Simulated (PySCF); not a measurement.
# C₄H₁₂OSi₂: a tour of settings, part 2 of 2

PySCF 2.14.0. Atoms count from 0. Earlier steps stand in the parts before.

## 5. Spin-spin couplings: revPBE/def2-SVPD in tetrahydrofuran

Job settings and geometry (Å):

```
{"job": {"kind": "j", "xc": "revPBE", "basis": "def2-SVPD", "solvent": "tetrahydrofuran"}, "charge": 0, "multiplicity": 1}
C      3.120254     0.696484    -0.604201
C      2.056771    -0.383644    -0.484227
O      0.939175     0.134967     0.179228
Si    -0.430013    -0.633754     0.581201
C     -1.672872    -0.954721    -0.843127
Si    -2.828614     0.431537    -0.193982
C     -1.617177     0.690611     1.263861
H      3.405133     1.043841     0.385286
H      2.727094     1.539314    -1.166412
H      3.997570     0.304130    -1.111164
H      1.759701    -0.738138    -1.478549
H      2.446048    -1.242346     0.076531
H     -0.147732    -1.815609     1.404568
H     -2.124252    -1.942783    -0.845411
H     -1.287972    -0.787342    -1.846364
H     -2.958278     1.577727    -1.097503
H     -4.158545    -0.037253     0.203987
H     -2.033577     0.436522     2.233642
H     -1.202517     1.689708     1.350339
```

Level: revPBE/def2-SVPD indirect spin-spin coupling, non-relativistic, IEF-PCM tetrahydrofuran.

Log:

```text
coarse grid: 16120 points
cycle   1  E = -812.9994789361  dE =  4.930e-01  |g| = 9.387e-01  |ddm| = 5.955e+00
cycle   2  E = -812.4029295333  dE =  5.965e-01  |g| = 1.837e+00  |ddm| = 3.370e+00
cycle   3  E = -813.1921172543  dE = -7.892e-01  |g| = 2.634e-01  |ddm| = 2.589e+00
cycle   4  E = -813.2049332754  dE = -1.282e-02  |g| = 1.044e-01  |ddm| = 4.022e-01
cycle   5  E = -813.2074385645  dE = -2.505e-03  |g| = 2.614e-02  |ddm| = 1.794e-01
cycle   6  E = -813.2076287821  dE = -1.902e-04  |g| = 9.041e-03  |ddm| = 5.375e-02
cycle   7  E = -813.2076500255  dE = -2.124e-05  |g| = 1.265e-03  |ddm| = 1.361e-02
cycle   8  E = -813.2076503856  dE = -3.600e-07  |g| = 4.156e-04  |ddm| = 2.707e-03
final grid: 144360 points
cycle   9  E = -813.3539726509  dE = -1.287e-05  |g| = 1.870e-02  |ddm| = 1.762e-01
cycle  10  E = -813.3537577032  dE =  2.149e-04  |g| = 3.710e-02  |ddm| = 5.470e-02
cycle  11  E = -813.3540450648  dE = -2.874e-04  |g| = 3.575e-03  |ddm| = 3.916e-02
cycle  12  E = -813.3540480421  dE = -2.977e-06  |g| = 3.336e-04  |ddm| = 4.254e-03
cycle  13  E = -813.3540480713  dE = -2.922e-08  |g| = 1.430e-04  |ddm| = 9.118e-04
cycle  14  E = -813.3540480763  dE = -5.055e-09  |g| = 3.163e-05  |ddm| = 1.942e-04
cycle  15  E = -813.3540480766  dE = -2.553e-10  |g| = 6.271e-06  |ddm| = 6.289e-05
converged SCF energy = -813.3540480766

Indirect spin-spin couplings (Hz)
  i      j    bonds     total        FC       PSO       DSO        SD
  0 C    1 C    1     77.467    77.817    -0.556     0.206         -
  0 C    2 O    2    -12.617   -12.765     0.166    -0.018         -
  0 C    3 Si   3     -8.047    -7.949    -0.086     0.053    -0.065
  0 C    6 C    4     -0.242    -0.230     0.018    -0.030         -
  0 C    7 H    1    154.153   152.512     0.956     0.684         -
  0 C    8 H    1    154.449   152.808     0.955     0.686         -
  0 C    9 H    1    154.540   152.851     1.045     0.645         -
  0 C   10 H    2     -4.010    -3.898     0.060    -0.173         -
  0 C   11 H    2     -4.176    -4.061     0.063    -0.178         -
  1 C    2 O    1     20.346    21.394    -0.890    -0.158         -
  1 C    3 Si   2      3.153     2.899     0.244     0.034    -0.025
  1 C    4 C    3      0.356     0.365     0.001    -0.009         -
  1 C    6 C    3      4.604     4.670     0.005    -0.071         -
  1 C    7 H    2     -8.561    -8.478     0.018    -0.100         -
  1 C    8 H    2     -8.545    -8.463     0.015    -0.098         -
  1 C    9 H    2     -1.268    -1.304     0.144    -0.109         -
  1 C   10 H    1    172.207   171.122     0.033     1.053         -
  1 C   11 H    1    171.682   170.598     0.038     1.046         -
  1 C   12 H    3      1.022     1.059     0.022    -0.058         -
  1 C   13 H    4     -0.161    -0.093     0.089    -0.157         -
  1 C   17 H    4      0.193     0.337     0.170    -0.313         -
  1 C   18 H    4     -0.269    -0.196     0.123    -0.196         -
  2 O    3 Si   1    -31.918   -26.475    -5.607     0.074     0.090
  2 O    4 C    2     -2.267    -2.252    -0.025     0.010         -
  2 O    5 Si   3      1.222     1.203    -0.012    -0.014     0.045
  2 O    6 C    2    -15.101   -15.130     0.040    -0.011         -
  2 O    7 H    3     -2.682    -2.528    -0.075    -0.079         -
  2 O    8 H    3     -2.623    -2.463    -0.082    -0.079         -
  2 O    9 H    3    -15.188   -15.321    -0.082     0.215         -
  2 O   10 H    2     -3.060    -2.486    -0.601     0.027         -
  2 O   11 H    2     -2.748    -2.194    -0.587     0.033         -
  2 O   12 H    2     -4.831    -5.120     0.146     0.143         -
  2 O   13 H    3     -1.206    -1.384    -0.019     0.197         -
  2 O   14 H    3     -1.281    -1.300     0.068    -0.048         -
  2 O   15 H    4     -0.511    -0.553     0.014     0.028         -
  2 O   16 H    4     -0.630    -0.782    -0.030     0.182         -
  2 O   17 H    3     -3.455    -3.540    -0.065     0.151         -
  2 O   18 H    3     -2.529    -2.387    -0.004    -0.138         -
  3 Si   4 C    1    -42.756   -42.554     0.781    -0.129    -0.855
  3 Si   5 Si   2    -10.745   -10.864    -0.057     0.019     0.156
  3 Si   6 C    1    -54.287   -54.046     0.843    -0.129    -0.954
  3 Si   7 H    4      0.256     0.289    -0.149     0.152    -0.037
  3 Si   8 H    4      0.199     0.263    -0.179     0.161    -0.045
  3 Si   9 H    4     -1.704    -1.685    -0.211     0.223    -0.030
  3 Si  10 H    3     -0.832    -0.898     0.050     0.026    -0.010
  3 Si  11 H    3     -1.474    -1.578     0.093     0.016    -0.005
  3 Si  12 H    1   -175.912  -176.605     1.278    -0.462    -0.122
  3 Si  13 H    2      4.838     4.971     0.017     0.029    -0.179
  3 Si  14 H    2      6.434     6.760    -0.154     0.032    -0.204
  3 Si  15 H    3     -2.448    -2.748     0.070     0.190     0.040
  3 Si  16 H    3     -3.807    -4.088     0.053     0.199     0.029
  3 Si  17 H    2      6.266     6.453     0.021     0.020    -0.228
  3 Si  18 H    2      6.724     6.992    -0.138     0.047    -0.176
  4 C    5 Si   1    -38.591   -37.802     0.375    -0.101    -1.063
  4 C    6 C    2     22.679    22.802    -0.153     0.029         -
  4 C   10 H    4      0.334     0.236    -0.102     0.201         -
  4 C   11 H    4      0.200     0.250     0.077    -0.127         -
  4 C   12 H    2     11.784    11.999    -0.039    -0.175         -
  4 C   13 H    1    154.831   152.415     1.509     0.908         -
  4 C   14 H    1    153.449   151.024     1.496     0.928         -
  4 C   15 H    2      2.747     2.897     0.056    -0.205         -
  4 C   16 H    2      2.975     3.127     0.057    -0.209         -
  4 C   17 H    3      3.029     3.219     0.071    -0.262         -
  4 C   18 H    3      3.346     3.550     0.099    -0.303         -
  5 Si   6 C    1    -39.897   -39.054     0.317    -0.102    -1.058
  5 Si  12 H    3     -3.515    -3.785    -0.012     0.247     0.035
  5 Si  13 H    2      6.198     6.371    -0.082     0.101    -0.193
  5 Si  14 H    2      6.746     6.941    -0.080     0.094    -0.209
  5 Si  15 H    1   -164.342  -164.791     0.831    -0.272    -0.111
  5 Si  16 H    1   -163.129  -163.523     0.766    -0.267    -0.105
  5 Si  17 H    2      6.467     6.681    -0.120     0.101    -0.195
  5 Si  18 H    2      6.599     6.822    -0.114     0.102    -0.210
  6 C   10 H    4     -0.223    -0.096     0.115    -0.241         -
  6 C   11 H    4     -0.445    -0.321     0.138    -0.261         -
  6 C   12 H    2      7.778     8.025    -0.004    -0.243         -
  6 C   13 H    3      3.258     3.448     0.077    -0.267         -
  6 C   14 H    3      3.552     3.759     0.088    -0.295         -
  6 C   15 H    2      3.121     3.272     0.061    -0.212         -
  6 C   16 H    2      2.780     2.923     0.068    -0.211         -
  6 C   17 H    1    151.826   149.350     1.551     0.926         -
  6 C   18 H    1    157.546   155.200     1.405     0.941         -
  7 H    8 H    2    -12.418   -12.016     2.118    -2.520         -
  7 H    9 H    2    -13.438   -12.957     2.227    -2.707         -
  7 H   10 H    3      9.030     9.828     1.997    -2.794         -
  7 H   11 H    3      3.569     3.587     0.378    -0.396         -
  7 H   12 H    5     -0.170    -0.003     0.311    -0.477         -
  7 H   13 H    6     -0.305    -0.002     0.573    -0.877         -
  7 H   16 H    7     -0.338     0.018     0.337    -0.693         -
  8 H    9 H    2    -13.365   -12.883     2.230    -2.712         -
  8 H   10 H    3      3.682     3.685     0.345    -0.348         -
  8 H   11 H    3      9.102     9.902     2.002    -2.802         -
  8 H   12 H    5     -0.321     0.124     0.692    -1.136         -
  8 H   13 H    6     -0.225     0.006     0.464    -0.695         -
  8 H   16 H    7     -0.371     0.000     0.248    -0.620         -
  8 H   17 H    6     -0.201     0.024     0.436    -0.661         -
  9 H   10 H    3      1.470     1.479     0.393    -0.403         -
  9 H   11 H    3      1.508     1.517     0.392    -0.401         -
  9 H   12 H    5     -0.162     0.072     0.560    -0.795         -
  9 H   13 H    6     -0.161     0.041     0.478    -0.680         -
  9 H   16 H    7     -0.322     0.012     0.393    -0.727         -
  9 H   17 H    6     -0.210     0.063     0.581    -0.854         -
 10 H   11 H    2    -10.610   -10.340     1.539    -1.808         -
 10 H   14 H    5      0.621     0.024    -1.141     1.738         -
 10 H   16 H    6     -0.465     0.018     0.305    -0.788         -
 10 H   17 H    5     -0.557    -0.025     0.708    -1.239         -
 10 H   18 H    5     -0.286    -0.001     0.542    -0.828         -
 11 H   12 H    4      0.755     0.287    -0.612     1.080         -
 11 H   15 H    6     -0.364    -0.003     0.494    -0.854         -
 11 H   16 H    6     -0.483    -0.007     0.415    -0.891         -
 11 H   17 H    5     -0.324     0.067     0.481    -0.873         -
 11 H   18 H    5     -0.259     0.063     0.610    -0.931         -
 12 H   13 H    3      1.694     1.574    -0.067     0.187         -
 12 H   14 H    3     -0.533     0.352     0.724    -1.609         -
 12 H   15 H    4      0.230     1.380     0.565    -1.715         -
 12 H   16 H    4      1.413     1.921     0.270    -0.778         -
 12 H   17 H    3      2.101     2.091    -0.033     0.043         -
 12 H   18 H    3     -0.546     0.460     0.769    -1.775         -
 13 H   14 H    2    -15.049   -15.457     2.243    -1.834         -
 13 H   15 H    3      2.033     3.033     0.816    -1.816         -
 13 H   16 H    3      4.185     4.078     0.007     0.100         -
 13 H   17 H    4      1.907     2.277     0.539    -0.908         -
 13 H   18 H    4     -2.193    -1.363     1.084    -1.914         -
 14 H   15 H    3      4.584     4.475    -0.026     0.134         -
 14 H   16 H    3      1.270     2.219     0.773    -1.722         -
 14 H   17 H    4     -2.233    -1.403     1.077    -1.907         -
 14 H   18 H    4      2.515     2.990     0.659    -1.134         -
 15 H   16 H    2      6.409     7.887     0.510    -1.988         -
 15 H   17 H    3      2.128     3.159     0.834    -1.865         -
 15 H   18 H    3      4.342     4.264     0.001     0.078         -
 16 H   17 H    3      4.489     4.380     0.012     0.098         -
 16 H   18 H    3      1.262     2.208     0.783    -1.729         -
 17 H   18 H    2    -15.016   -15.411     2.257    -1.861         -
```

It took 43 s on 1 thread of Arm Neoverse V2, shared host; peak memory 0.95 GiB.

The basis is not made for couplings: without tight functions at the nuclei these values are rough.

A choice of the couplings up to four bonds, sorted by the number of bonds, with means over like pairs; isotopes 13C, 1H, 17O, 29Si:

```tsv
pair	bonds	J (Hz)	Fermi contact (Hz)	dihedral (°)
Si3–H12	1	-175.9	-176.6	–
C1–H10	1	171.9	170.9	–
Si5–H15	1	-164.3	-164.8	–
Si5–H16	1	-163.1	-163.5	–
C4–H14	1	155.5	153.1	–
C0–H7	1	154.4	152.7	–
C4–H13	1	153.3	150.9	–
C0–C1	1	77.5	77.8	–
Si3–C4	1	-48.5	-48.3	–
C4–C6	2	22.7	22.8	–
H13–H14	2	-15.0	-15.4	–
H7–H8	2	-13.1	-12.6	–
C0–O2	2	-12.6	-12.8	–
Si3–Si5	2	-10.7	-10.9	–
H10–H11	2	-10.6	-10.3	–
C4–H12	2	9.8	10.0	–
O2–C4	2	-8.7	-8.7	–
Si5–H14	2	6.7	6.9	–
C0–Si3	3	-8.0	-7.9	-178
O2–H7	3	-6.8	-6.8	–
H7–H10	3	4.7	5.0	–
H14–H15	3	4.5	4.4	-4
H13–H16	3	4.3	4.2	0
Si3–H16	3	-3.8	-4.1	–
Si5–H12	3	-3.5	-3.8	–
C4–H18	3	3.4	3.7	–
C4–H17	3	3.1	3.3	–
H14–H18	4	2.5	3.0	–
H13–H18	4	-2.2	-1.4	–
H13–H17	4	1.9	2.3	–
H12–H16	4	1.4	1.9	–
```

Means hide unlike values in this fixed geometry: O2–C4 from -15.1 to -2.3 Hz; O2–H7 from -15.2 to -2.6 Hz; H7–H10 from 1.5 to 9.1 Hz. They hold only if the pairs exchange fast.

The spin-dipole term was solved for some atoms only; pairs without it lack that part.

The response was solved for the nuclei of C, H, Si alone, so couplings that need other nuclei can be missing.

Quadrupole couplings from the field gradients of the same density:

```tsv
atom	isotope	eQq/h (MHz)	η
O2	17O	-8.717	0.41
```

Joined with the shifts from before (OPBE/def2-SVPD, unscaled), the couplings predict the line list below for 400 MHz.

1H NMR δ 6.17 (q, J = 1.7 Hz, 1H), 5.00 (m, 1H), 4.97 (m, 1H), 4.05 (q, J = 4.7 Hz, 2H), 1.31 (t, J = 4.7 Hz, 3H), 0.83 (m, 2H), 0.80 (m, 2H). The letters are first-order; like nuclei with unlike couplings give more lines.

## 6. Ultraviolet spectrum: PBE0/def2-SVPD

Job settings and geometry (Å):

```
{"job": {"kind": "uv", "xc": "PBE0", "basis": "def2-SVPD", "nstates": 25, "ntriplets": 0, "tda": false, "grid": 0, "scf": {"max_cycle": 95}}, "charge": 0, "multiplicity": 1}
C      1.650614     0.368440    -0.319622
C      1.088032    -0.202948    -0.256156
O      0.496824     0.071398     0.094812
Si    -0.227477    -0.335256     0.307455
C     -0.884949    -0.505047    -0.446014
Si    -1.496337     0.228283    -0.102616
C     -0.855487     0.365333     0.668582
H      1.801315     0.552192     0.203816
H      1.442633     0.814297    -0.617032
H      2.114715     0.160885    -0.587806
H      0.930882    -0.390475    -0.782152
H      1.293959    -0.657201     0.040485
H     -0.078150    -0.960457     0.743016
H     -1.123729    -1.027732    -0.447222
H     -0.681337    -0.416504    -0.976727
H     -1.564929     0.834618    -0.580579
H     -2.199870    -0.019707     0.107909
H     -1.075762     0.230920     1.181597
H     -0.636131     0.893856     0.714329
```

Method: TDDFT PBE0/def2-SVPD, vertical, gas phase, core orbitals frozen in the response.

Log:

```text
final grid: 16120 points
cycle   1  E = -792.8403075497  dE =  3.380e+01  |g| = 3.833e+00  |ddm| = 1.675e+03
cycle   2  E = -772.9392672550  dE =  1.990e+01  |g| = 9.434e+00  |ddm| = 1.946e+04
cycle   3  E = -795.0203536312  dE = -2.208e+01  |g| = 1.149e+00  |ddm| = 1.964e+04
cycle   4  E = -795.2180433492  dE = -1.977e-01  |g| = 6.475e-01  |ddm| = 2.575e+02
cycle   5  E = -795.2730201909  dE = -5.498e-02  |g| = 1.639e-01  |ddm| = 6.682e+01
cycle   6  E = -795.2769519730  dE = -3.932e-03  |g| = 6.621e-02  |ddm| = 2.939e+01
cycle   7  E = -795.2776689206  dE = -7.169e-04  |g| = 1.403e-02  |ddm| = 1.282e+01
cycle   8  E = -795.2777005546  dE = -3.163e-05  |g| = 2.915e-03  |ddm| = 2.367e+00
cycle   9  E = -795.2777019403  dE = -1.386e-06  |g| = 7.675e-04  |ddm| = 5.974e-01
cycle  10  E = -795.2777020474  dE = -1.071e-07  |g| = 1.463e-04  |ddm| = 1.233e-01
cycle  11  E = -795.2777020542  dE = -6.835e-09  |g| = 4.421e-05  |ddm| = 5.951e-02
cycle  12  E = -795.2777020552  dE = -9.893e-10  |g| = 2.016e-05  |ddm| = 2.959e-02
converged SCF energy = -795.2777020552

Static polarisability (au): isotropic 64.293, principal 49.603 66.409 76.868

Singlet excitations
state   eV       nm        f      main configurations
  1   2.0896    593.3   0.02092   H->L 0.96
  2   2.5220    491.6   0.01898   H->L+1 0.96
  3   2.8352    437.3   0.02853   H->L+2 0.49, H->L+3 0.46
  4   2.9363    422.2   0.03803   H->L+3 0.48, H->L+2 0.44
  5   3.2632    379.9   0.01277   H->L+4 0.84
  6   3.3249    372.9   0.00916   H-1->L 0.81
  7   3.6955    335.5   0.01435   H-1->L+1 0.84
  8   3.9158    316.6   0.01514   H->L+5 0.90
  9   4.0141    308.9   0.04159   H->L+6 0.67, H-1->L+3 0.25
 10   4.1347    299.9   0.07274   H-1->L+2 0.46, H->L+7 0.35
 11   4.2009    295.1   0.02466   H-1->L+3 0.64, H->L+6 0.16
 12   4.3128    287.5   0.01287   H->L+7 0.46, H-1->L+2 0.41
 13   4.5239    274.1   0.03154   H->L+8 0.91
 14   4.6212    268.3   0.01014   H-1->L+4 0.85
 15   4.9524    250.4   0.00060   H->L+9 0.89
 16   5.1431    241.1   0.05215   H-1->L+5 0.92
 17   5.2422    236.5   0.02359   H-1->L+6 0.85
 18   5.4485    227.6   0.01799   H->L+10 0.79
 19   5.4742    226.5   0.05610   H-1->L+7 0.72
 20   5.5676    222.7   0.00924   H-2->L 0.96
 21   5.7225    216.7   0.03353   H-1->L+8 0.56, H->L+12 0.20, H->L+11 0.15
 22   5.7565    215.4   0.01003   H->L+11 0.49, H-1->L+8 0.26
 23   5.8670    211.3   0.00710   H->L+12 0.67, H->L+11 0.17, H-1->L+8 0.09
 24   6.0098    206.3   0.00100   H-2->L+1 0.94
 25   6.1347    202.1   0.00141   H->L+13 0.70, H->L+14 0.13
```

Wall time 58 s (1 thread of Arm Neoverse V2, shared host); peak memory 0.92 GiB.

The run ended normally, but its values are not to be used for the molecule: all coordinates were scaled by 0.529, as when Å and bohr are mixed up; grid level 0 is too coarse. Its HOMO lies at -3.00 eV, against -7.59 eV in step 2 (PBE0/pcseg-1), a different level, so the two don't compare directly.

## 7. Side by side: electronic excitations

Excitations and ground-state properties, with basis size and wall time:

```tsv
run	lowest singlet (eV)	brightest (eV)	f	gap (eV)	α (Å³)	μ (D)	functions	time
PBE0/pcseg-1	6.54	7.47	0.132	7.87	13.46	1.30	166	42 s
mPW1PW91/6-31++G**	6.23	6.23	0.013	7.35	14.53	1.30	206	45 s
```

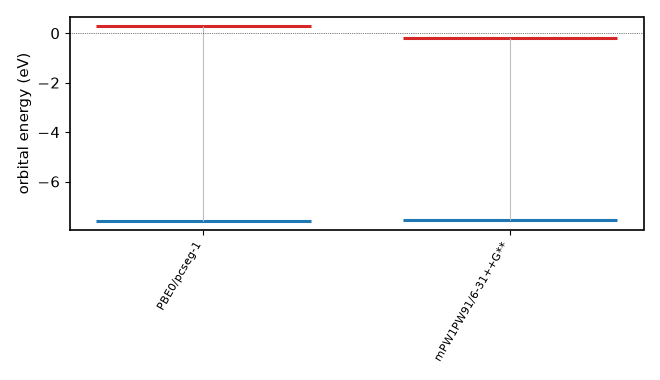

HOMO (blue) and LUMO (red) run by run.

## 8. Summary of results

This closing draws on all 2 parts.

| quantity | value |
| --- | --- |
| lowest singlet (PBE0/pcseg-1) | 6.54 eV (190 nm), f = 0.012 |
| brightest single state of those computed | state 5, 7.47 eV, f = 0.132 |
| 13C shifts against TMS (OPBE/def2-SVPD, means over atoms taken as alike) | 58.7, 17.3, 1.9 ppm |
| 1H shifts against TMS (OPBE/def2-SVPD, means over atoms taken as alike) | 6.17, 5.00, 4.97, 4.05, 1.31, 0.83, 0.80 ppm |
| 17O shifts against H2O (OPBE/def2-SVPD) | 53.4 ppm |
| 29Si shifts against TMS (OPBE/def2-SVPD) | -25.0, -59.7 ppm |
| potential on the surface of density 0.002 e/bohr³, 1st and 99th percentile | -0.98 V and 0.87 V |
| largest coupling of the table (revPBE/def2-SVPD) | 1J(Si,H) Si3–H12, -175.9 Hz |
| range of the lowest singlet | 6.23 to 6.54 eV |
| property runs in this session | 5, of which 0 failed and 1 gave unsound results |

In words: Single values in the summary come from the first sound run of each kind (PBE0/pcseg-1; OPBE/def2-SVPD; revPBE/def2-SVPD), which need not be the best level. The first singlet state (HOMO→LUMO 0.91) lies at 6.54 eV and is weak; of the 25 states computed, the strongest absorption comes from state 5 at 7.47 eV (the last state computed absorbs too, and its partners may lie past the list). The basis of PBE0/pcseg-1 has no diffuse functions, so Rydberg states are missing and the high states are unreliable. At OPBE/def2-SVPD, counted by nearest atom on the grid, the HOMO lies on O2 30 %; C4 22 %, the LUMO on Si3, Si5 about 12 % each; H12, H15, H16 about 11 % each. In the run at revPBE/def2-SVPD, the largest coupling of the table is Si3–H12, -175.9 Hz, of which the Fermi-contact term gives -176.6 Hz. Couplings across rotatable bonds belong to this one conformer; where others are populated, the observed values are averages. The lowest singlet runs from 6.23 eV (mPW1PW91/6-31++G**) to 6.54 eV (PBE0/pcseg-1), while the orbital gap spans 7.35 to 7.87 eV. The lowest state need not be the same one in every run. The runs solved for a few states only, so the brightest column depends on that window. Couplings from bases without tight functions are rough.
